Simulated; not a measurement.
# Sr: what a guessed cell relaxes into, part 2 of 3

Aim: relax a trial structure of Sr and see where it ends.

DFT PBE, scalar-relativistic, plane waves, PAW. Earlier steps stand in the parts before.

## (3) Coarse relaxation

Input file input.yaml:

```yaml
crystal:
  lattice:
    - [3.08815367, 0.0, 0.0]
    - [0.0, 3.9695035, 0.0]
    - [0.0, 0.0, 5.29463571]
  atoms:
    - { symbol: Sr, position: [0.0, 0.5, 0.5] }
basis:
  ecutwfc: 420
kpoints:
  mp_grid: { grid: [6, 4, 4] }
hamiltonian:
  xc: pbe
scf:
  occupations: { method: gaussian, width: 0.1 }
  lower_state_search: "off"
output:
  forces: true
  stress: true
  eigenvalues: true
relax:
  adjacent_minimum: "off"
  f_tol: 0.04
  max_steps: 70
  cell: { stress_tol: 0.4 }
```

Run with:

```console
> dft run input.yaml --threads 1 --pin off --max-ram 2560MiB --backend cpu --events-out ev --progress --plain --runs-dir out
```

What it wrote:

```text
Warning: RAYON_NUM_THREADS=1 ignored (pool sized by the plan → 1); use --threads N
Engine: dft, x86_64-unknown-linux-gnu
Pseudopotentials: kind: paw
Pseudopotential: Sr, paw, valence charge 10, recommended cutoff 420 eV (normal), Sr.paw
Functional definition: PBE
  parameter kappa = 0.804
  parameter beta = 0.06672455060314922
  exchange = pbe_x(kappa = kappa, mu = beta*pi^2/3)
  correlation = pbe_c(beta = beta)
Crystal: 1 atoms, lattice volume = 64.904 Å³
Basis set: ecut = 420 eV, 1263 PW (Γ), exchange–correlation on 48×54×72 points (8 copies of the dense FFT grid, shifted against one another)
Bands: 9, of which v1, the nominal top of the filled ones, is band 5 counted from 1 (4 counted from 0)
Symmetry: 8 space group operations
Space group: Pmmm (ITA 47), of the structure as read, at distance tolerance 4.0e-5 Å
k-points: 36 of 96
Non-local potential: Sr, projectors of the file, l = 0: 3, l = 1: 2, l = 2: 2
PAW form: soft (Blöchl's): semilocal exchange-correlation on the pseudo side does not see the compensation charge
PAW one-centre angular grid: Sr, 110 points (default); XC on 64 Gauss nodes
Initial density: superposition of atomic densities (neutral atoms: chi_scale 0, normalization atom), corrected by the library's trained network
Initial wavefunctions: pseudopotential atomic-orbital guess
Functional: x = pbe(κ = 0.804, μ = 0.2195149727645171), c = pbe(β = 0.06672455060314922)
SCF iter   1: F=—  HF=-3543.007276 eV  |F-HF|=—  |Δ(HF+E_count)|=         —  Δρ=2.60e-3  dr2=1.66e-2  ethr=1.77e-3  ⟨swp⟩=8.1  Hψ=2990  notcnv=0
preconditioner: auto → none  [metal: Δε(μ)=0.023 eV  Ē_g=2.870 eV  σ=0.100 eV  W_gap=0.13  n_scr=8 (ndim 8)  ℏωp=6.5 eV  f_vac=0.000  D(μ)=2.49/eV (n_scr^D=20)  sad-step TF]
SCF iter   2: F=—  HF=-3543.006816 eV  |F-HF|=—  |Δ(HF+E_count)|=   4.60e-4  Δρ=1.71e-3  dr2=7.88e-3  ethr=1.66e-4  ⟨swp⟩=1.2  Hψ=623  notcnv=0  defer=1
SCF iter   3: F=—  HF=-3543.006497 eV  |F-HF|=—  |Δ(HF+E_count)|=   3.19e-4  Δρ=5.88e-4  dr2=5.26e-4  ethr=7.88e-5  ⟨swp⟩=1.2  Hψ=332  notcnv=0  defer=1
SCF iter   4: F=—  HF=-3543.006515 eV  |F-HF|=—  |Δ(HF+E_count)|=   1.78e-5  Δρ=1.41e-4  dr2=3.29e-5  ethr=5.26e-6  ⟨swp⟩=2.1  Hψ=406  notcnv=0  defer=1
SCF iter   5: F=—  HF=-3543.006525 eV  |F-HF|=—  |Δ(HF+E_count)|=   1.05e-5  Δρ=3.68e-5  dr2=1.37e-6  ethr=3.29e-7  ⟨swp⟩=2.5  Hψ=466  notcnv=0  defer=1
SCF iter   6: F=-3543.006525 eV  HF=-3543.006525 eV  |F-HF|=7.06e-9  |Δ(HF+E_count)|=   1.44e-7  Δρ=1.02e-5  dr2=9.34e-8  ethr=1.00e-9  ⟨swp⟩=5.6  Hψ=2011  notcnv=0
SCF 1 converged in 6 iterations: F = -3543.006525 eV  dr2 = 9.34e-8
relax step   1: F+E_penalty+E_count = -3543.00652520 eV  Δ(F+E_penalty+E_count) = +0.000e0 eV  max|allowed force component| = 0.000e0 eV/Å  Δτ_max = 0.0000 Å  P = +2.191 GPa  Ω = 64.904 Å³  (6 SCF iters, dr2 threshold 1.00e-7 eV, accepted)
Crystal: 1 atoms, lattice volume = 65.892 Å³
Basis set: ecut = 420 eV, 1315 PW (Γ), exchange–correlation on 48×54×72 points (8 copies of the dense FFT grid, shifted against one another)
Initial density: handed on by an earlier stage of this run
Initial wavefunctions: those handed on with the density
iter 1 solved again at ethr=4.97e-5 eV; its pass at ethr=3.10e-3 eV (dr2=4.97e-3 eV) is discarded
SCF iter   1: F=—  HF=-3543.243159 eV  |F-HF|=—  |Δ(HF+E_count)|=         —  Δρ=1.96e-3  dr2=5.27e-3  ethr=4.97e-5  ⟨swp⟩=1.8  Hψ=3370  notcnv=0
preconditioner: auto → none  [metal: Δε(μ)=0.028 eV  Ē_g=2.897 eV  σ=0.100 eV  W_gap=0.16  n_scr=6 (ndim 8)  ℏωp=6.5 eV  f_vac=0.000  D(μ)=2.23/eV (n_scr^D=16)]
SCF iter   2: F=—  HF=-3543.241902 eV  |F-HF|=—  |Δ(HF+E_count)|=   1.26e-3  Δρ=6.17e-4  dr2=3.05e-4  ethr=4.97e-5  ⟨swp⟩=1.6  Hψ=353  notcnv=0
SCF iter   3: F=—  HF=-3543.241912 eV  |F-HF|=—  |Δ(HF+E_count)|=   9.98e-6  Δρ=2.54e-4  dr2=3.66e-5  ethr=3.05e-6  ⟨swp⟩=2.7  Hψ=495  notcnv=0
SCF iter   4: F=—  HF=-3543.241937 eV  |F-HF|=—  |Δ(HF+E_count)|=   2.47e-5  Δρ=7.21e-5  dr2=3.63e-6  ethr=3.66e-7  ⟨swp⟩=1.7  Hψ=363  notcnv=0
SCF iter   5: F=-3543.241940 eV  HF=-3543.241940 eV  |F-HF|=1.93e-9  |Δ(HF+E_count)|=   3.56e-6  Δρ=3.55e-6  dr2=8.65e-9  ethr=1.00e-9  ⟨swp⟩=5.9  Hψ=2211  notcnv=0
SCF 2 converged in 5 iterations: F = -3543.241940 eV  dr2 = 8.65e-9
relax step   2: F+E_penalty+E_count = -3543.24194046 eV  Δ(F+E_penalty+E_count) = -2.354e-1 eV  max|allowed force component| = 0.000e0 eV/Å  Δτ_max = 0.0000 Å  P = +1.500 GPa  Ω = 65.892 Å³  energy of the carried Pulay correction = -1.805e-5 eV  (5 SCF iters, dr2 threshold 1.00e-7 eV, accepted)
Crystal: 1 atoms, lattice volume = 66.606 Å³
Basis set: ecut = 420 eV, 1299 PW (Γ), exchange–correlation on 48×54×72 points (8 copies of the dense FFT grid, shifted against one another)
iter 1 solved again at ethr=5.27e-5 eV; its pass at ethr=3.10e-3 eV (dr2=5.27e-3 eV) is discarded
SCF iter   1: F=—  HF=-3543.416006 eV  |F-HF|=—  |Δ(HF+E_count)|=         —  Δρ=1.83e-3  dr2=5.55e-3  ethr=5.27e-5  ⟨swp⟩=1.6  Hψ=3341  notcnv=0
preconditioner: auto → none  [metal: Δε(μ)=0.013 eV  Ē_g=2.911 eV  σ=0.100 eV  W_gap=0.08  n_scr=6 (ndim 8)  ℏωp=6.4 eV  f_vac=0.000  D(μ)=2.67/eV (n_scr^D=20)]
SCF iter   2: F=—  HF=-3543.414863 eV  |F-HF|=—  |Δ(HF+E_count)|=   1.14e-3  Δρ=5.37e-4  dr2=2.46e-4  ethr=5.27e-5  ⟨swp⟩=1.6  Hψ=347  notcnv=0
SCF iter   3: F=—  HF=-3543.414902 eV  |F-HF|=—  |Δ(HF+E_count)|=   3.83e-5  Δρ=2.60e-4  dr2=4.31e-5  ethr=2.46e-6  ⟨swp⟩=2.6  Hψ=469  notcnv=0
SCF iter   4: F=—  HF=-3543.414936 eV  |F-HF|=—  |Δ(HF+E_count)|=   3.39e-5  Δρ=5.37e-5  dr2=2.59e-6  ethr=4.31e-7  ⟨swp⟩=1.9  Hψ=364  notcnv=0
SCF iter   5: F=-3543.414938 eV  HF=-3543.414938 eV  |F-HF|=3.82e-9  |Δ(HF+E_count)|=   2.25e-6  Δρ=3.90e-6  dr2=2.26e-8  ethr=1.00e-9  ⟨swp⟩=5.7  Hψ=2130  notcnv=0
SCF 3 converged in 5 iterations: F = -3543.414938 eV  dr2 = 2.26e-8
relax step   3: F+E_penalty+E_count = -3543.41493778 eV  Δ(F+E_penalty+E_count) = -1.730e-1 eV  max|allowed force component| = 0.000e0 eV/Å  Δτ_max = 0.0000 Å  P = +0.863 GPa  Ω = 66.606 Å³  energy of the carried Pulay correction = -3.532e-5 eV  (5 SCF iters, dr2 threshold 1.00e-7 eV, accepted)
Crystal: 1 atoms, lattice volume = 66.337 Å³
Basis set: ecut = 420 eV, 1295 PW (Γ), exchange–correlation on 48×54×72 points (8 copies of the dense FFT grid, shifted against one another)
iter 1 solved again at ethr=8.70e-5 eV; its pass at ethr=3.10e-3 eV (dr2=8.70e-3 eV) is discarded
SCF iter   1: F=—  HF=-3543.561084 eV  |F-HF|=—  |Δ(HF+E_count)|=         —  Δρ=2.21e-3  dr2=9.09e-3  ethr=8.70e-5  ⟨swp⟩=1.3  Hψ=3383  notcnv=0
preconditioner: auto → none  [metal: Δε(μ)=0.039 eV  Ē_g=2.958 eV  σ=0.100 eV  W_gap=0.21  n_scr=6 (ndim 8)  ℏωp=6.4 eV  f_vac=0.000  D(μ)=2.60/eV (n_scr^D=20)]
SCF iter   2: F=—  HF=-3543.559202 eV  |F-HF|=—  |Δ(HF+E_count)|=   1.88e-3  Δρ=6.37e-4  dr2=3.47e-4  ethr=8.70e-5  ⟨swp⟩=1.5  Hψ=342  notcnv=0
SCF iter   3: F=—  HF=-3543.559309 eV  |F-HF|=—  |Δ(HF+E_count)|=   1.07e-4  Δρ=2.73e-4  dr2=5.55e-5  ethr=3.47e-6  ⟨swp⟩=2.3  Hψ=440  notcnv=0
SCF iter   4: F=—  HF=-3543.559360 eV  |F-HF|=—  |Δ(HF+E_count)|=   5.09e-5  Δρ=4.63e-5  dr2=2.59e-6  ethr=5.55e-7  ⟨swp⟩=1.8  Hψ=361  notcnv=0
SCF iter   5: F=-3543.559361 eV  HF=-3543.559361 eV  |F-HF|=1.36e-9  |Δ(HF+E_count)|=   1.17e-6  Δρ=4.48e-6  dr2=2.52e-8  ethr=1.00e-9  ⟨swp⟩=5.7  Hψ=2291  notcnv=0
SCF 4 converged in 5 iterations: F = -3543.559361 eV  dr2 = 2.52e-8
relax step   4: F+E_penalty+E_count = -3543.55936090 eV  Δ(F+E_penalty+E_count) = -1.444e-1 eV  max|allowed force component| = 0.000e0 eV/Å  Δτ_max = 0.0000 Å  P = +0.290 GPa  Ω = 66.337 Å³  energy of the carried Pulay correction = -4.716e-5 eV  (5 SCF iters, dr2 threshold 1.00e-7 eV, accepted)
Crystal: 1 atoms, lattice volume = 64.963 Å³
Basis set: ecut = 420 eV, 1267 PW (Γ), exchange–correlation on 48×54×72 points (8 copies of the dense FFT grid, shifted against one another)
iter 1 solved again at ethr=1.07e-4 eV; its pass at ethr=3.10e-3 eV (dr2=1.07e-2 eV) is discarded
SCF iter   1: F=—  HF=-3543.664457 eV  |F-HF|=—  |Δ(HF+E_count)|=         —  Δρ=2.40e-3  dr2=1.12e-2  ethr=1.07e-4  ⟨swp⟩=1.2  Hψ=3342  notcnv=0
preconditioner: auto → none  [metal: Δε(μ)=0.013 eV  Ē_g=2.969 eV  σ=0.100 eV  W_gap=0.07  n_scr=6 (ndim 8)  ℏωp=6.5 eV  f_vac=0.000  D(μ)=2.83/eV (n_scr^D=28)]
SCF iter   2: F=—  HF=-3543.661908 eV  |F-HF|=—  |Δ(HF+E_count)|=   2.55e-3  Δρ=5.93e-4  dr2=3.38e-4  ethr=1.07e-4  ⟨swp⟩=1.4  Hψ=340  notcnv=0
SCF iter   3: F=—  HF=-3543.661953 eV  |F-HF|=—  |Δ(HF+E_count)|=   4.50e-5  Δρ=2.34e-4  dr2=3.63e-5  ethr=3.38e-6  ⟨swp⟩=2.5  Hψ=488  notcnv=0
SCF iter   4: F=—  HF=-3543.661997 eV  |F-HF|=—  |Δ(HF+E_count)|=   4.44e-5  Δρ=4.56e-5  dr2=2.03e-6  ethr=3.63e-7  ⟨swp⟩=1.7  Hψ=355  notcnv=0
SCF iter   5: F=-3543.661998 eV  HF=-3543.661998 eV  |F-HF|=2.35e-9  |Δ(HF+E_count)|=   1.38e-6  Δρ=6.36e-6  dr2=2.27e-8  ethr=1.00e-9  ⟨swp⟩=5.8  Hψ=2230  notcnv=0
SCF 5 converged in 5 iterations: F = -3543.661998 eV  dr2 = 2.27e-8
relax step   5: F+E_penalty+E_count = -3543.66199848 eV  Δ(F+E_penalty+E_count) = -1.026e-1 eV  max|allowed force component| = 0.000e0 eV/Å  Δτ_max = 0.0000 Å  P = -0.012 GPa  Ω = 64.963 Å³  energy of the carried Pulay correction = -4.833e-5 eV  (5 SCF iters, dr2 threshold 1.00e-7 eV, accepted)
Crystal: 1 atoms, lattice volume = 62.830 Å³
Basis set: ecut = 420 eV, 1235 PW (Γ), exchange–correlation on 48×54×72 points (8 copies of the dense FFT grid, shifted against one another)
iter 1 solved again at ethr=7.48e-5 eV; its pass at ethr=3.10e-3 eV (dr2=7.48e-3 eV) is discarded
SCF iter   1: F=—  HF=-3543.734678 eV  |F-HF|=—  |Δ(HF+E_count)|=         —  Δρ=2.11e-3  dr2=7.93e-3  ethr=7.48e-5  ⟨swp⟩=1.7  Hψ=3339  notcnv=0
preconditioner: auto → none  [metal: Δε(μ)=0.034 eV  Ē_g=3.014 eV  σ=0.100 eV  W_gap=0.19  n_scr=6 (ndim 8)  ℏωp=6.6 eV  f_vac=0.000  D(μ)=3.09/eV (n_scr^D=28)]
SCF iter   2: F=—  HF=-3543.732899 eV  |F-HF|=—  |Δ(HF+E_count)|=   1.78e-3  Δρ=5.45e-4  dr2=2.76e-4  ethr=7.48e-5  ⟨swp⟩=1.2  Hψ=334  notcnv=0
SCF iter   3: F=—  HF=-3543.732950 eV  |F-HF|=—  |Δ(HF+E_count)|=   5.11e-5  Δρ=2.09e-4  dr2=2.98e-5  ethr=2.76e-6  ⟨swp⟩=2.0  Hψ=439  notcnv=0
SCF iter   4: F=—  HF=-3543.733004 eV  |F-HF|=—  |Δ(HF+E_count)|=   5.39e-5  Δρ=3.86e-5  dr2=1.47e-6  ethr=2.98e-7  ⟨swp⟩=2.1  Hψ=409  notcnv=0
SCF iter   5: F=-3543.733003 eV  HF=-3543.733003 eV  |F-HF|=7.51e-9  |Δ(HF+E_count)|=   1.96e-8  Δρ=6.95e-6  dr2=2.92e-8  ethr=1.00e-9  ⟨swp⟩=7.7  Hψ=2134  notcnv=0
SCF 6 converged in 5 iterations: F = -3543.733003 eV  dr2 = 2.92e-8
relax step   6: F+E_penalty+E_count = -3543.73300348 eV  Δ(F+E_penalty+E_count) = -7.100e-2 eV  max|allowed force component| = 0.000e0 eV/Å  Δτ_max = 0.0000 Å  P = -0.062 GPa  Ω = 62.830 Å³  energy of the carried Pulay correction = -4.085e-5 eV  (5 SCF iters, dr2 threshold 1.00e-7 eV, accepted)
Crystal: 1 atoms, lattice volume = 60.312 Å³
Basis set: ecut = 420 eV, 1193 PW (Γ), exchange–correlation on 48×54×72 points (8 copies of the dense FFT grid, shifted against one another)
iter 1 solved again at ethr=1.49e-4 eV; its pass at ethr=3.10e-3 eV (dr2=1.49e-2 eV) is discarded
SCF iter   1: F=—  HF=-3543.778389 eV  |F-HF|=—  |Δ(HF+E_count)|=         —  Δρ=2.97e-3  dr2=1.56e-2  ethr=1.49e-4  ⟨swp⟩=1.1  Hψ=3308  notcnv=0
preconditioner: auto → none  [metal: Δε(μ)=0.052 eV  Ē_g=3.059 eV  σ=0.100 eV  W_gap=0.27  n_scr=6 (ndim 8)  ℏωp=6.8 eV  f_vac=0.000  D(μ)=2.94/eV (n_scr^D=26)]
SCF iter   2: F=—  HF=-3543.774795 eV  |F-HF|=—  |Δ(HF+E_count)|=   3.59e-3  Δρ=7.10e-4  dr2=5.43e-4  ethr=1.49e-4  ⟨swp⟩=1.1  Hψ=326  notcnv=0
SCF iter   3: F=—  HF=-3543.774770 eV  |F-HF|=—  |Δ(HF+E_count)|=   2.44e-5  Δρ=2.27e-4  dr2=2.34e-5  ethr=5.43e-6  ⟨swp⟩=1.7  Hψ=400  notcnv=0
SCF iter   4: F=—  HF=-3543.774813 eV  |F-HF|=—  |Δ(HF+E_count)|=   4.23e-5  Δρ=3.69e-5  dr2=1.12e-6  ethr=2.34e-7  ⟨swp⟩=2.6  Hψ=487  notcnv=0
SCF iter   5: F=-3543.774813 eV  HF=-3543.774813 eV  |F-HF|=7.23e-9  |Δ(HF+E_count)|=   3.81e-8  Δρ=9.58e-6  dr2=3.45e-8  ethr=1.00e-9  ⟨swp⟩=7.7  Hψ=2115  notcnv=0
SCF 7 converged in 5 iterations: F = -3543.774813 eV  dr2 = 3.45e-8
relax step   7: F+E_penalty+E_count = -3543.77481272 eV  Δ(F+E_penalty+E_count) = -4.181e-2 eV  max|allowed force component| = 0.000e0 eV/Å  Δτ_max = 0.0000 Å  P = +0.043 GPa  Ω = 60.312 Å³  energy of the carried Pulay correction = -2.967e-5 eV  (5 SCF iters, dr2 threshold 1.00e-7 eV, accepted)
Crystal: 1 atoms, lattice volume = 60.070 Å³
Basis set: ecut = 420 eV, 1189 PW (Γ), exchange–correlation on 48×54×72 points (8 copies of the dense FFT grid, shifted against one another)
iter 1 solved again at ethr=6.21e-5 eV; its pass at ethr=3.10e-3 eV (dr2=6.21e-3 eV) is discarded
SCF iter   1: F=—  HF=-3543.783282 eV  |F-HF|=—  |Δ(HF+E_count)|=         —  Δρ=1.93e-3  dr2=6.34e-3  ethr=6.21e-5  ⟨swp⟩=1.8  Hψ=3244  notcnv=0
preconditioner: auto → none  [metal: Δε(μ)=0.092 eV  Ē_g=3.078 eV  σ=0.100 eV  W_gap=0.43  n_scr=6 (ndim 8)  ℏωp=6.8 eV  f_vac=0.000  D(μ)=2.52/eV (n_scr^D=18)]
SCF iter   2: F=—  HF=-3543.781931 eV  |F-HF|=—  |Δ(HF+E_count)|=   1.35e-3  Δρ=5.49e-4  dr2=3.39e-4  ethr=6.21e-5  ⟨swp⟩=1.0  Hψ=324  notcnv=0
SCF iter   3: F=—  HF=-3543.781903 eV  |F-HF|=—  |Δ(HF+E_count)|=   2.78e-5  Δρ=1.52e-4  dr2=1.19e-5  ethr=3.39e-6  ⟨swp⟩=1.1  Hψ=330  notcnv=0
SCF iter   4: F=—  HF=-3543.781915 eV  |F-HF|=—  |Δ(HF+E_count)|=   1.19e-5  Δρ=2.00e-5  dr2=3.82e-7  ethr=1.19e-7  ⟨swp⟩=2.4  Hψ=437  notcnv=0
SCF iter   5: F=-3543.781915 eV  HF=-3543.781915 eV  |F-HF|=1.89e-9  |Δ(HF+E_count)|=   1.04e-7  Δρ=3.27e-6  dr2=1.52e-8  ethr=1.00e-9  ⟨swp⟩=7.4  Hψ=2103  notcnv=0
SCF 8 converged in 5 iterations: F = -3543.781915 eV  dr2 = 1.52e-8
relax step   8: F+E_penalty+E_count = -3543.78191500 eV  Δ(F+E_penalty+E_count) = -7.102e-3 eV  max|allowed force component| = 0.000e0 eV/Å  Δτ_max = 0.0000 Å  P = -0.187 GPa  Ω = 60.070 Å³  energy of the carried Pulay correction = -3.564e-5 eV  (5 SCF iters, dr2 threshold 1.00e-7 eV, accepted)
Basis set: ecut = 420 eV, 1189 PW (Γ), exchange–correlation on 54×54×54 points (8 copies of the dense FFT grid, shifted against one another)
Initial wavefunctions: pseudopotential atomic-orbital guess (no wavefunctions were taken with the density)
iter 1 solved again at ethr=1.40e-7 eV; its pass at ethr=3.10e-3 eV (dr2=1.40e-5 eV) is discarded
SCF iter   1: F=—  HF=-3543.783277 eV  |F-HF|=—  |Δ(HF+E_count)|=         —  Δρ=1.94e-4  dr2=3.72e-6  ethr=1.40e-7  ⟨swp⟩=4.2  Hψ=3988  notcnv=0
preconditioner: auto → none  [metal: Δε(μ)=0.082 eV  Ē_g=3.071 eV  σ=0.100 eV  W_gap=0.39  n_scr=6 (ndim 8)  ℏωp=6.8 eV  f_vac=0.000  D(μ)=2.69/eV (n_scr^D=26)]
SCF iter   2: F=—  HF=-3543.783286 eV  |F-HF|=—  |Δ(HF+E_count)|=   9.37e-6  Δρ=9.55e-5  dr2=7.34e-7  ethr=3.72e-8  ⟨swp⟩=2.2  Hψ=515  notcnv=0
SCF iter   3: F=—  HF=-3543.783295 eV  |F-HF|=—  |Δ(HF+E_count)|=   8.45e-6  Δρ=8.95e-6  dr2=8.14e-9  ethr=7.34e-9  ⟨swp⟩=2.5  Hψ=511  notcnv=0
SCF iter   4: F=-3543.783295 eV  HF=-3543.783295 eV  |F-HF|=1.92e-10  |Δ(HF+E_count)|=   2.40e-8  Δρ=7.77e-7  dr2=1.39e-10  ethr=6.40e-12  ⟨swp⟩=7.3  Hψ=1728  notcnv=0
SCF 9 converged in 4 iterations: F = -3543.783295 eV  dr2 = 1.39e-10
relax step   9: F+E_penalty+E_count = -3543.78329470 eV  Δ(F+E_penalty+E_count) = -1.380e-3 eV  max|allowed force component| = 0.000e0 eV/Å  Δτ_max = 0.0000 Å  P = -0.151 GPa  Ω = 60.070 Å³  stress off target by 2.27e-1 GPa  SCF on the basis re-selected at this cell (its energy is not comparable with the rows above)  (4 SCF iters)
basis re-selected at this cell: Δ(F+E_penalty+E_count) = -1.380e-3 eV, ΔP = +0.037 GPa vs the last step (what re-selecting the basis moved, of the pressure what is left beyond the Pulay correction that the steps carried, after the strain that the cell walked since its last selection, with what the two solves' SCF thresholds leave and, on support functions, any second-order correction that the steps lacked; it is no measure of the basis error at this ecutwfc). The dense FFT grid was sized anew with the basis: this SCF ran on 27×27×27 points, the steps before it on 24×27×36, so part of this shift can come from that change (see relax.cell in the input reference). This SCF's stress stands 2.27e-1 GPa from its target on what of the cell is left free (relax.cell.stress_tol is 4.00e-1 GPa) and its largest allowed force component is 0.00e0 eV/Å (relax.f_tol is 4.00e-2 eV/Å): within both
SCF converged after 4 iterations
Free energy (F): -3543.783295 eV
Harris-Foulkes:  -3543.783295 eV  (|F-HF|=1.92e-10)
Internal energy: -3543.769859 eV  (E = F + TS)
E sigma→0 (E₀):  -3543.776577 eV
Entropy (-TS):   -0.013435 eV (-13.435 meV/atom)
Fermi energy:    4.252921 eV
--- Per-component energies (eV) ---
  E_band       = -145.531655
  E_kinetic    = 241.230775
  E_local      = -810.991057  (includes V_loc(G=0)·N_el)
  E_nonlocal   = 202.708716
  E_hartree    = 210.565816
  E_xc         = -170.983563
  E_vxc        = -158.923267  (∫ρ·V_xc dr)
  E_paw        = -2694.697316  (= ΣΔE_a)
  E_vpaw       = -40.688514  (= ΣTr[D̂ρ^β])
  E_aug_tail   = -0.000001  (compensation charges beyond the density's cutoff)
  E_ewald      = -521.603229
  E_smearing   = -0.013435  (= −TS)
  E_closure    = 0.000000  (closes the sum)
  Σ components = -3543.783295   (vs F -3543.783295, Δ=0.00e0)
--- Forces (eV/Å), atoms counted from 1 ---
  atom   1  Sr    -0.00000000     0.00000000     0.00000000
  max |Σ_I F_I| component: 1.22e-28 eV/Å
--- Stress (GPa, compression-positive) ---
       -0.226671      -0.000000      -0.000000
       -0.000000      -0.074768      -0.000000
       -0.000000      -0.000000      -0.150648
  P = ⅓ Tr σ = -0.1507 GPa (-1.507 kbar)
--- Band table (eV; the first three rows and the last of 36) ---
  k-point 0: bands = ["-32.5527", "-14.4266", "-14.4170", "-14.4138", "1.0049", "5.0654", "5.0864", "9.0658", "9.0740"]
  k-point 1: bands = ["-32.5457", "-14.5343", "-14.4167", "-14.4039", "1.7322", "5.1488", "5.3135", "8.0010", "8.0066"]
  k-point 2: bands = ["-32.5387", "-14.6482", "-14.4068", "-14.3940", "3.0858", "4.1203", "5.5988", "7.3596", "7.3645"]
  k-point 35: bands = ["-32.5104", "-14.6082", "-14.5945", "-14.5903", "4.9158", "4.9348", "4.9441", "8.7637", "9.0925"]
--- Relaxed structure (8 steps of the walk, 8 accepted, 1 SCFs on fresh bases) ---
  F+E_penalty+E_count = -3543.78329470 eV   max|allowed force component| = 0.000e0 eV/Å   (the final SCF, on the basis selected at the relaxed cell)
  cell:  # Å, volume = 60.0696 Å³
    - [3.912290332271253, 0.0, 0.0]
    - [0.0, 3.9123179023500607, 0.0]
    - [0.0, 0.0, 3.9245484584565573]
  atoms:
    - { symbol: Sr, position: [0.0, 0.5, 0.5000000000000001] }
```

Wall time 26 s (1 thread of Intel Xeon at 2.50GHz (Skylake/Cascade Lake), shared host); peak memory 0.33 GiB.

Step by step:

```
step  energy from step 1 (eV/cell)  largest force component (eV/Å)  pressure (GPa)  volume (Å³)
   1                        0.0000                          0.0000            2.19        64.90
   2                       -0.2354                          0.0000            1.50        65.89
   3                       -0.4084                          0.0000            0.86        66.61
   4                       -0.5528                          0.0000            0.29        66.34
   5                       -0.6555                          0.0000           -0.01        64.96
   6                       -0.7265                          0.0000           -0.06        62.83
   7                       -0.7683                          0.0000            0.04        60.31
   8                       -0.7754                          0.0000           -0.19        60.07
   9                       -0.7768                          0.0000           -0.15        60.07
```

Step 1 is the start. Step 9 repeats the geometry before it on a plane-wave basis chosen anew for that cell, so its energy need not be comparable with the rows above.

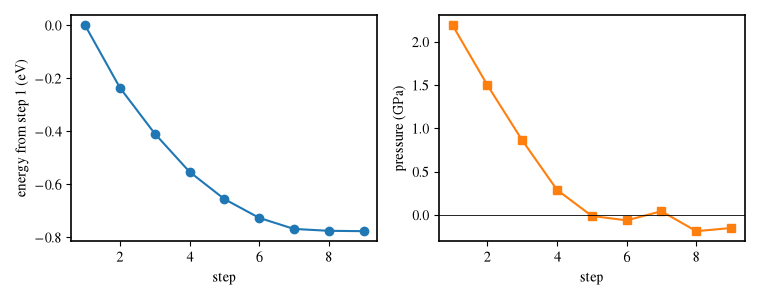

Energy and pressure along the relaxation.

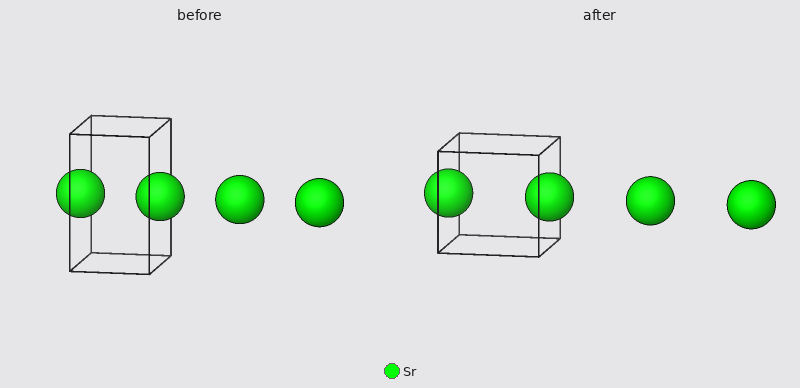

Before and after, at one scale.

|  | before | after | change |
| --- | --- | --- | --- |
| a (Å) | 3.088 | 3.912 | +26.7 % |
| b (Å) | 3.970 | 3.912 | -1.4 % |
| c (Å) | 5.295 | 3.925 | -25.9 % |
| volume (Å³/atom) | 64.90 | 60.07 | -7.4 % |
| shortest distance (Å) | 3.088 | 3.912 | +26.7 % |
| space group (0.01 Å) | Pmmm | P4/mmm | changed |

[end of part 2 of 3]
